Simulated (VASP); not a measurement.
# CdSe (F-43m): a series in biaxial strain in the (111) plane

How do the elastic response and the band edges of CdSe follow biaxial strain in the (111) plane?

Program: VASP 6.6.1. Level of theory: LDA; plane waves and PAW (Cd, Se); cell typed or built by script, in the first sound run; inputs show where later runs differ. Results are calculated unless marked as measured.

## 1. Set-up

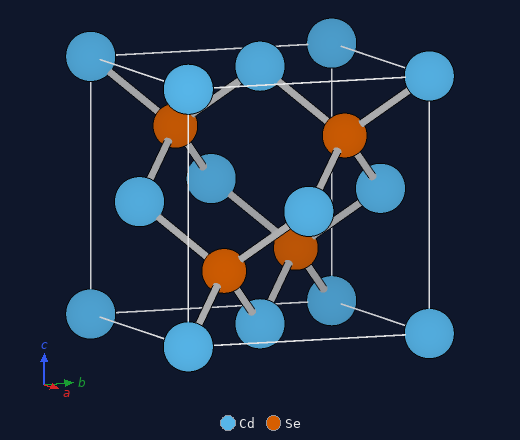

The cell as given, slightly off an axis (cadmium blue, selenium orange). This picture shows the conventional cell, with its axes. Bonds to atoms that aren't drawn are left out. Some periodic images of atoms are drawn too.

As a file:

```xyz
2
Lattice="0.0000 3.0250 3.0250 3.0250 0.0000 3.0250 3.0250 3.0250 0.0000" Properties=species:S:1:pos:R:3 pbc="T T T"
Cd    0.0000    0.0000    0.0000
Se    1.5125    1.5125    1.5125
```

## 2. Relax the crystal, LDA

The series starts from the cell that this level prefers, so that zero strain is near zero stress.

This step took 2 runs in a row; the last is shown.

Level: LDA; plane waves and PAW (Cd, Se); cell typed or built by script.

Contents of INCAR:

```
SYSTEM = CdSe
PREC = Accurate
ENCUT = 450
EDIFF = 1E-07
NELM = 120
ISMEAR = 0
SIGMA = 0.02
LREAL = .FALSE.
ALGO = Normal
GGA = CA
NBANDS = 15
LASPH = .TRUE.
LORBIT = 11
LWAVE = .FALSE.
LCHARG = .FALSE.
KPAR = 16
IBRION = 2
NSW = 40
ISIF = 3
EDIFFG = -0.005
POTIM = 0.4
```

Contents of POSCAR:

```
CdSe
1.0
    0.0000000000      3.0102352751      3.0102352751
    3.0102352751      0.0000000000      3.0102352751
    3.0102352751      3.0102352751      0.0000000000
Cd Se
1 1
Direct
    0.0000000000      0.0000000000      0.0000000000
    0.2500000000      0.2500000000      0.2500000000
```

Contents of KPOINTS:

```
Automatic mesh
0
Gamma
9 9 9
0 0 0
```

Potentials, in the order of the species: Cd and Se (LDA family, release 64).

On the command line:

```
$ mpirun -np 16 vasp_std
```

The program printed:

```text
[banner, memory and clock lines left out]
running   16 mpi-ranks, on    1 nodes
[...]
|                                                                             |
|           W    W    AA    RRRRR   N    N  II  N    N   GGGG   !!!           |
|           W    W   A  A   R    R  NN   N  II  NN   N  G    G  !!!           |
|           W    W  A    A  R    R  N N  N  II  N N  N  G       !!!           |
|           W WW W  AAAAAA  RRRRR   N  N N  II  N  N N  G  GGG   !            |
|           WW  WW  A    A  R   R   N   NN  II  N   NN  G    G                |
|           W    W  A    A  R    R  N    N  II  N    N   GGGG   !!!           |
|                                                                             |
|     For optimal performance we recommend to set                             |
|       NCORE = 2 up to number-of-cores-per-socket                            |
|     NCORE specifies how many cores store one orbital (NPAR=cpu/NCORE).      |
|     This setting can greatly improve the performance of VASP for DFT.       |
[...]
|     Unfortunately you need to use the default for GW and RPA                |
|     calculations (for HF NCORE is supported but not extensively tested      |
|     yet).                                                                   |
|                                                                             |

 LDA part: xc-table for (Slater(with rela. corr.)+CA(PZ))
 , standard interpolation
 POSCAR, INCAR and KPOINTS ok, starting setup
[...]
entering main loop
       N       E                     dE             d eps       ncg     rms          rms(c)
DAV:   1     0.101608436630E+03    0.10161E+03   -0.81555E+03  1058   0.960E+02
DAV:   2    -0.319394261801E+01   -0.10480E+03   -0.98807E+02  1239   0.254E+02
DAV:   3    -0.711613717192E+01   -0.39222E+01   -0.39144E+01  1309   0.512E+01
DAV:   4    -0.713291401481E+01   -0.16777E-01   -0.16776E-01  1267   0.333E+00
[...]
DAV:  11    -0.676197850730E+01   -0.45949E-05   -0.17463E-05  1113   0.373E-02    0.124E-02
DAV:  12    -0.676197807923E+01    0.42807E-06   -0.17261E-06  1344   0.198E-02    0.468E-03
DAV:  13    -0.676197812872E+01   -0.49491E-07   -0.21885E-07  1127   0.299E-03
   1 F= -.67619781E+01 E0= -.67619781E+01  d E =-.676198E+01
[...]
reached required accuracy - stopping structural energy minimisation
```

The job ended after 5.8 s (16 MPI ranks of Intel Xeon Platinum 8488C (Sapphire Rapids), shared host; peak memory 2.6 GiB).

The logs omit lines about the potential files and the build; timing stands in the text.

From OUTCAR (step 2):

```text
  Total       -0.0057860     -0.0057860     -0.0057860      0.0000000      0.0000000      0.0000000
  in kB       -0.1699248     -0.1699248     -0.1699248      0.0000000      0.0000000      0.0000000
  external PRESSURE =      -0.1699248 kB  Pullay stress =       0.0000000 kB

 POSITION                                       TOTAL-FORCE (eV/Angst)
 -----------------------------------------------------------------------------------
      0.00000      0.00000      0.00000         0.000000      0.000000      0.000000
      1.50512      1.50512      1.50512        -0.000000     -0.000000     -0.000000
 -----------------------------------------------------------------------------------
    total drift:                               -0.000000     -0.000000     -0.000000

  FREE ENERGIE OF THE ION-ELECTRON SYSTEM (eV)
  ---------------------------------------------------
  free  energy   TOTEN  =        -6.7619781287 eV

  energy  without entropy=       -6.7619781287  energy(sigma->0) =       -6.76197813

 reached required accuracy - stopping structural energy minimisation

[... 3 further parts left out ...]
[key lines of the parts left out:]
E-fermi :   1.2255
```

Read from the output:

| Property | Result |
| --- | --- |
| energy(sigma→0) of the program | -6.7620 eV |
| stress, compression positive | -0.02 along [111], -0.02 across it (mean), GPa |
| volume | 54.555 Å³ |
| ionic steps | 1 |

## 3. Strain along the normal, LDA

One member in full: the plane is strained by -1.5 %, and the strain along the normal is moved by secant steps until the normal stress is under 0.012 GPa or five steps are spent; the atoms relax at each step.

This step took 3 runs, each at a new trial strain with the atoms of the one before; the last is shown.

Level: LDA; plane waves and PAW (Cd, Se); cell typed or built by script.

INCAR: that of step 2 with these lines changed.

```diff
@@ -15,7 +15,7 @@
 LCHARG = .FALSE.
-KPAR = 16
-IBRION = 2
-NSW = 40
-ISIF = 3
-EDIFFG = -0.005
-POTIM = 0.4
+KPAR = 4
+IBRION = 1
+NSW = 25
+ISIF = 2
+EDIFFG = -0.004
+POTIM = 0.3
```

Contents of POSCAR:

```
CdSe
1.0
    0.0583244150      3.0234061610      3.0234061610
    3.0234061610      0.0583244150      3.0234061610
    3.0234061610      3.0234061610      0.0583244150
Cd Se
1 1
Direct
    0.0023562005      0.0023562005      0.0023562005
    0.2476437995      0.2476437995      0.2476437995
```

KPOINTS is that of step 2.

On the command line:

```
$ mpirun -np 4 vasp_std
```

The program printed:

```text
[banner, memory and clock lines left out]
running    4 mpi-ranks, on    1 nodes
[...]
LDA part: xc-table for (Slater(with rela. corr.)+CA(PZ))
 , standard interpolation
 POSCAR, INCAR and KPOINTS ok, starting setup
[...]
entering main loop
       N       E                     dE             d eps       ncg     rms          rms(c)
DAV:   1     0.996248308227E+02    0.99625E+02   -0.83340E+03  2606   0.970E+02
DAV:   2    -0.331052425680E+01   -0.10294E+03   -0.97827E+02  3061   0.253E+02
DAV:   3    -0.711026589625E+01   -0.37997E+01   -0.37926E+01  3096   0.504E+01
DAV:   4    -0.712625495426E+01   -0.15989E-01   -0.15988E-01  3166   0.326E+00
[...]
DAV:  11    -0.675409599176E+01   -0.44074E-05   -0.17189E-05  2851   0.376E-02    0.113E-02
DAV:  12    -0.675409557062E+01    0.42114E-06   -0.19713E-06  3166   0.215E-02    0.433E-03
DAV:  13    -0.675409561225E+01   -0.41636E-07   -0.17513E-07  2885   0.322E-03
   1 F= -.67540956E+01 E0= -.67540956E+01  d E =-.675410E+01
 BRION: g(F)=  0.428E-04 g(S)=  0.000E+00
[...]
N       E                     dE             d eps       ncg     rms          rms(c)
DAV:   1    -0.675412675672E+01   -0.31186E-04   -0.67382E-03  2578   0.554E-01    0.137E-02
DAV:   2    -0.675413122552E+01   -0.44688E-05   -0.51461E-05  2970   0.533E-02    0.564E-03
DAV:   3    -0.675413115169E+01    0.73831E-07   -0.32967E-07  3138   0.487E-03
   2 F= -.67541312E+01 E0= -.67541312E+01  d E =-.355394E-04
 BRION: g(F)=  0.190E-04 g(S)=  0.000E+00 retain N=  1 mean eig= 3.00
 eig:   2.998
[...]
N       E                     dE             d eps       ncg     rms          rms(c)
DAV:   1    -0.675414231857E+01   -0.11093E-04   -0.26905E-02  2564   0.111E+00    0.276E-02
DAV:   2    -0.675416002664E+01   -0.17708E-04   -0.20472E-04  2977   0.106E-01    0.114E-02
DAV:   3    -0.675415974484E+01    0.28179E-06   -0.13123E-06  3131   0.972E-03    0.701E-03
DAV:   4    -0.675415962563E+01    0.11921E-06   -0.41075E-07  3082   0.441E-03    0.746E-04
DAV:   5    -0.675415962676E+01   -0.11282E-08   -0.32524E-08  1380   0.143E-03
   3 F= -.67541596E+01 E0= -.67541596E+01  d E =-.284751E-04
 BRION: g(F)=  0.309E-08 g(S)=  0.000E+00 retain N=  1 mean eig= 3.04
 eig:   3.037
 reached required accuracy - stopping structural energy minimisation
```

Wall time 34 s (4 MPI ranks); peak memory 0.72 GiB; 1.9 min of CPU time.

OUTCAR, selected parts (step 3):

```text
  Total        0.3112053      0.3112053      0.3112053     -0.1565086     -0.1565086     -0.1565086
  in kB        9.2894240      9.2894240      9.2894240     -4.6717538     -4.6717538     -4.6717538
  external PRESSURE =       9.2894240 kB  Pullay stress =       0.0000000 kB

 POSITION                                       TOTAL-FORCE (eV/Angst)
 -----------------------------------------------------------------------------------
      0.01302      0.01302      0.01302        -0.000133     -0.000133     -0.000133
      1.51326      1.51326      1.51326         0.000133      0.000133      0.000133
 -----------------------------------------------------------------------------------
    total drift:                               -0.000434     -0.000434     -0.000434

  FREE ENERGIE OF THE ION-ELECTRON SYSTEM (eV)
  ---------------------------------------------------
  free  energy   TOTEN  =        -6.7541596268 eV

  energy  without entropy=       -6.7541596268  energy(sigma->0) =       -6.75415963

[... 1 part as in an earlier step ...]

[... 3 further parts left out ...]
[key lines of the parts left out:]
E-fermi :   1.3598
```

Numbers from this step:

```
energy(sigma→0) of the program : -6.7542 eV
stress, compression positive   : -0.01 along [111], 1.40 across it (mean), GPa
ionic steps                    : 3
```

## 4. Band edges, HSE06

Short lines in KPOINTS_OPT sample the zone centre along and across the axis, for masses, and the other valleys.

Level: HSE06; plane waves and PAW (Cd, Se); cell typed or built by script.

Contents of INCAR:

```
SYSTEM = CdSe
PREC = Accurate
ENCUT = 450
EDIFF = 1E-06
NELM = 100
ISMEAR = 0
SIGMA = 0.02
LREAL = .FALSE.
ALGO = Normal
LHFCALC = .TRUE.
AEXX = 0.25
GGA = PE
HFSCREEN = 0.2
LASPH = .TRUE.
NBANDS = 14
PRECFOCK = Fast
LWAVE = .FALSE.
LCHARG = .FALSE.
KPAR = 4
```

Contents of POSCAR:

```
CdSe
1.0
    0.0583244150      3.0234061610      3.0234061610
    3.0234061610      0.0583244150      3.0234061610
    3.0234061610      3.0234061610      0.0583244150
Cd Se
1 1
Direct
    0.0021331816      0.0021331816      0.0021331816
    0.2478668184      0.2478668184      0.2478668184
```

Contents of KPOINTS:

```
Automatic mesh
0
Gamma
5 5 5
0 0 0
```

Contents of KPOINTS_OPT:

```
Line mode
6
Line-mode
Reciprocal
  0.00000000   0.00000000   0.00000000
  0.02804949   0.02804949   0.02804949

  0.00000000   0.00000000   0.00000000
 -0.01668445   0.01668445   0.00000000

  0.31000000   0.31000000   0.00000000
  0.50000000   0.50000000   0.00000000

  0.00000000   0.31000000   0.31000000
  0.00000000   0.50000000   0.50000000

  0.45000000   0.45000000   0.45000000
  0.50000000   0.50000000   0.50000000

  0.45000000   0.00000000   0.00000000
  0.50000000   0.00000000   0.00000000

  0.42500000   0.42500000   0.00000000
  0.42546413   0.44905950   0.02405950

  0.50000000   0.50000000   0.50000000
  0.48331555   0.51668445   0.50000000
```

On the command line:

```
$ mpirun -np 4 vasp_std
```

The program printed:

```text
[banner, memory and clock lines left out]
running    4 mpi-ranks, on    1 nodes
[...]
|                                                                             |
|               ----> ADVICE to this user running VASP <----                  |
|                                                                             |
|     You enforced a specific xc type in the INCAR file but a different       |
|     [... a line on the potential file left out ...]
|     I HOPE YOU KNOW WHAT YOU ARE DOING!                                     |
|                                                                             |

 LDA part: xc-table for (Slater+PW92), standard interpolation
 found WAVECAR, reading the header
 POSCAR, INCAR and KPOINTS ok, starting setup
[...]
reading WAVECAR
 the WAVECAR file was read successfully
 initial charge from wavefunction
 entering main loop
       N       E                     dE             d eps       ncg     rms          rms(c)
DAV:   1    -0.682541496932E+01   -0.68254E+01   -0.11678E+00   532   0.127E+01    0.344E+00
DAV:   2    -0.681674440932E+01    0.86706E-02   -0.88967E-02   598   0.451E+00    0.178E+00
DAV:   3    -0.681073710333E+01    0.60073E-02   -0.15102E-02   634   0.165E+00    0.107E+00
DAV:   4    -0.680981306816E+01    0.92404E-03   -0.19478E-03   598   0.451E-01    0.645E-01
DAV:   5    -0.680963040585E+01    0.18266E-03   -0.30669E-04   574   0.139E-01    0.382E-01
DAV:   6    -0.680958221273E+01    0.48193E-04   -0.44240E-05   568   0.545E-02    0.222E-01
DAV:   7    -0.680956497045E+01    0.17242E-04   -0.78613E-06   562   0.245E-02    0.127E-01
DAV:   8    -0.680956030230E+01    0.46681E-05   -0.37632E-06   556   0.155E-02    0.723E-02
DAV:   9    -0.680955958734E+01    0.71496E-06   -0.15612E-06   568   0.953E-03
   1 F= -.68095596E+01 E0= -.68095596E+01  d E =-.116018E-12
 Start KPOINTS_OPT (optional k-point list driver)
k-point batch [1-19\48]
       N       E                     dE             ncg
DAV:   1     0.578576889553E+03   -0.33751E+04      540
DAV:   2    -0.190040083325E+04   -0.24790E+04      622
DAV:   3    -0.205154501116E+04   -0.15114E+03      598
DAV:   4    -0.205353911675E+04   -0.19941E+01      628
DAV:   5    -0.205354906848E+04   -0.99517E-02      640
DAV:   6    -0.205354915794E+04   -0.89461E-04      550
DAV:   7    -0.205354915934E+04   -0.13994E-05      542
DAV:   8    -0.205354915940E+04   -0.60087E-07      398
[...]
k-point batch [39-48\48]
       N       E                     dE             ncg
DAV:   1     0.496027864074E+04   -0.48386E+04      304
DAV:   2     0.374744258557E+04   -0.12128E+04      322
DAV:   3     0.368851366534E+04   -0.58929E+02      346
DAV:   4     0.368784799851E+04   -0.66567E+00      334
DAV:   5     0.368784477410E+04   -0.32244E-02      340
DAV:   6     0.368784475242E+04   -0.21678E-04      304
DAV:   7     0.368784475218E+04   -0.24219E-06      248
```

Wall time 5.2 min (4 MPI ranks); peak memory 1.2 GiB; 19 min of CPU time.

From OUTCAR (step 4):

```text
  LATTYP: Found a trigonal (rhomboedric) cell.
 ALAT       =     4.2761397739
 COS(alpha) =     0.5191943557

 Subroutine GETGRP returns: Found  6 space group operations
 (whereof  6 operations were pure point group operations)

The static configuration has the point symmetry C_3v.

 Found     19 irreducible k-points:

   k-points           NKPTS =     19   k-points in BZ     NKDIM =    125   number of bands    NBANDS=     14

   dimension x,y,z NGX =    30 NGY =   30 NGZ =   30
   dimension x,y,z NGXF=    60 NGYF=   60 NGZF=   60

   ENCUT  =  450.0 eV  33.07 Ry    5.75 a.u.   7.40  7.40  7.40*2*pi/ulx,y,z

   NELECT =      18.0000    total number of electrons

  exchange ACFDT corr.  =         0.00000000  see jH, gK, PRB 81, 115126

 E-fermi :   1.0273

 k-point     1 :       0.0000    0.0000    0.0000
  band No.  band energies     occupation
    ...
      5      -8.0000      2.00000
      6      -8.0000      2.00000
      7       0.7822      2.00000
      8       0.9353      2.00000
      9       0.9353      2.00000
     10       2.5608      0.00000
     11       7.6870      0.00000
     12       8.0322      0.00000
     13       8.0322      0.00000
     14      12.1480      0.00000

 k-point     2 :       0.2000    0.0000    0.0000
  band No.  band energies     occupation
    ...
      5      -8.0026      2.00000
      6      -7.9988      2.00000
      7      -1.3117      2.00000
      8       0.4647      2.00000
      9       0.6043      2.00000
     10       4.0405      0.00000
     11       7.7859      0.00000
     12       8.2565      0.00000
     13       8.4466      0.00000
     14      11.9597      0.00000

 POSITION                                       TOTAL-FORCE (eV/Angst)
 -----------------------------------------------------------------------------------
      0.01302      0.01302      0.01302         0.009987      0.009987      0.009987
      1.51326      1.51326      1.51326        -0.009987     -0.009987     -0.009987
 -----------------------------------------------------------------------------------
    total drift:                               -0.000309     -0.000291     -0.000432

  FREE ENERGIE OF THE ION-ELECTRON SYSTEM (eV)
  ---------------------------------------------------
  free  energy   TOTEN  =        -6.8095595873 eV

  energy  without entropy=       -6.8095595873  energy(sigma->0) =       -6.80955959

[... 1 part as in an earlier step ...]

[... 7 further parts left out ...]
```

Read from the output:

```
energy(sigma→0) of the program : -6.8096 eV
```

## 5. All members

Hybrid runs start from orbitals of a short LDA run, not shown.

Runs beyond LDA use the data sets made with LDA; this shifts their levels slightly, and their total energies have another zero.

The other members went through these steps as far as the tables show, with the same cutoff and, step by step, the same mesh; 44 runs are not shown. The session took 3.7 core hours (wall time by ranks) on a shared machine.

```tsv
in-plane strain (%)	strain along the normal (%)	in-plane stress, tension positive (GPa)	energy above the unstrained row (meV/atom)	gap on the mesh, LDA (eV)
-2.000	1.888	-1.870	6.824	0.387
-1.500	1.406	-1.396	3.909	0.402
-1.000	0.926	-0.925	1.801	0.413
-0.500	0.453	-0.456	0.508	0.421
0	-0.013	0.014	0.000	0.425
0.500	-0.485	0.471	0.291	0.386
1.000	-0.947	0.929	1.358	0.350
1.500	-1.407	1.379	3.192	0.319
2.000	-1.857	1.823	5.789	0.294
```

Slopes at zero strain, from cubics through all rows: strain ratio -0.938, stress over strain 93 GPa.

Band edges at HSE06, counted from the valence-band top at Γ, with one row partly withheld:

```tsv
in-plane strain (%)	gap (eV)	conduction band at Γ (eV)	Δ or X valley along z (eV)	Δ or X valley along x (eV)	L valley along [111] (eV)	L valley along [-111] (eV)	second valence level below the top (eV)	third valence level below the top (eV)
-2.000	1.610	1.610	3.762	3.762	3.687	3.326	0.000	0.212
-1.500	1.625	1.625	3.813	3.813	3.628	3.362	0.000	0.153
-1.000	1.636	1.637	3.858	3.858	3.570	3.396	0.000	0.098
-0.500	1.644	1.644	3.895	3.895	3.512	3.428	0.000	0.047
0	1.647	1.647	3.924	3.924	3.456	3.456	0.001	0.001
0.500	1.603	1.604	3.900	3.900	3.355	3.440	0.045	0.045
1.000	1.560	1.561	3.873	3.873	3.259	3.425	0.086	0.086
1.500	1.519	1.519	3.842	3.842	?	3.412	0.123	0.123
2.000	1.478	1.478	3.808	3.808	3.082	3.400	0.156	0.156
```

Conduction masses, in electron masses:

```tsv
in-plane strain (%)	conduction mass at Γ, along the axis	conduction mass at Γ, across it
-2.000	0.107	0.118
-1.500	0.108	0.117
-1.000	0.110	0.115
-0.500	0.111	0.114
0	0.113	0.113
0.500	0.114	0.112
1.000	0.115	0.110
1.500	0.116	0.109
2.000	0.117	0.109
```

## 6. Fit and prediction

The quantity to fit is the splitting of the L valleys ([111] less [-111]) at HSE06: 0.360, 0.266, 0.174, 0.085, -0.001, -0.085, -0.166, -0.318 eV in the rows shown.

Fitting a parabola to the 8 known rows (d: strain along the axis less the strain across it, in %) gives E = 0.001300 d² + 0.08764 d + 1.68e-4 in eV; the residuals are 2.2e-4 eV r.m.s.

For the withheld row, d = -2.907, the fit gives -0.2436 eV.

## 7. Checking the prediction

The calculation gives -0.2437 eV, so the prediction is 0.0001 eV too high.

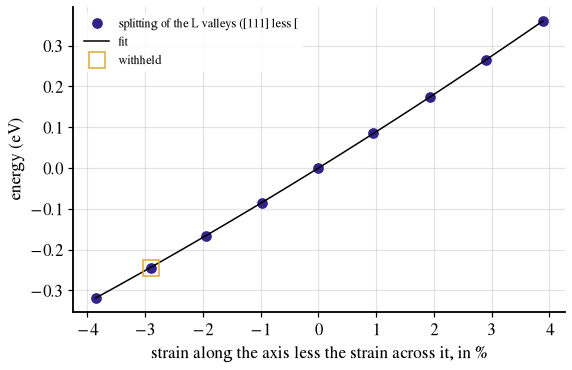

The rows, the fit and the withheld row.

The splitting is Ξu times 8/9 of d, with d as a fraction, so the linear term gives Ξu = 9.9 eV.

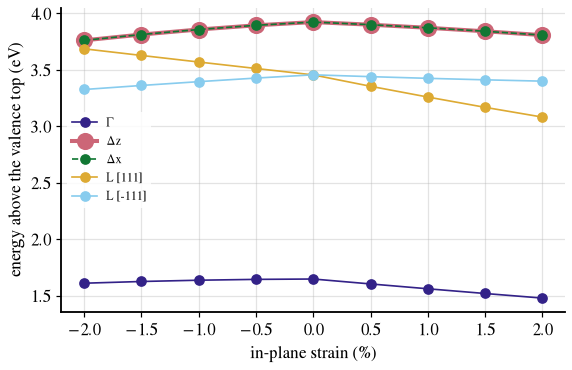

Conduction valleys at HSE06.

## 8. Outcome

```json
{
 "ratio of normal to in-plane strain": "-0.938",
 "biaxial modulus": "93 GPa",
 "gap of the unstrained cell, HSE06": "1.65 eV",
 "shear deformation potential Ξu of the L valleys": "9.9 eV",
 "error of the predicted row": "0.1 meV"
}
```

As a check, the curvature of the energy gives 93 GPa for the same modulus (energy per volume = M × strain²), 0 % from the slope of the stress. At HSE06 the lowest conduction valley is Γ throughout, and the gap runs between 1.48 and 1.65 eV. Hole masses are left out throughout, since the top bands are degenerate or cross in many series; of conduction masses, those of the Γ, L and (for Si and Ge under (001) strain) Δ valleys are kept where they change by under an eighth between rows. HSE06 ran on a coarser mesh than the semilocal levels. Spin-orbit coupling is left out at HSE06, so the valence splittings there lack it. Δ or X levels are the lowest on their line, refined by a parabola unless they lie at X; the gap is read from all points sampled and can differ from the lowest valley by some meV, or by tens of meV where strain moves the valence top off Γ. Temperature, zero-point motion and excitons are left out.

[Lines on the potential files, build, host, timing and source positions are cut from VASP's logs without a mark.]

[Logs are printed without paths, hosts, clocks, repeated set-up lines and the standing remarks that a program may print on its own settings, such as how far it seeks lower states.]

[Hosts, paths, dates, database ids (printed as entryN), source tags and the programs' standing remarks are cut or masked in the printed files.]

[In band tables of VASP the shares of atoms and orbitals are scaled to a sum of 1 inside the atoms' spheres.]
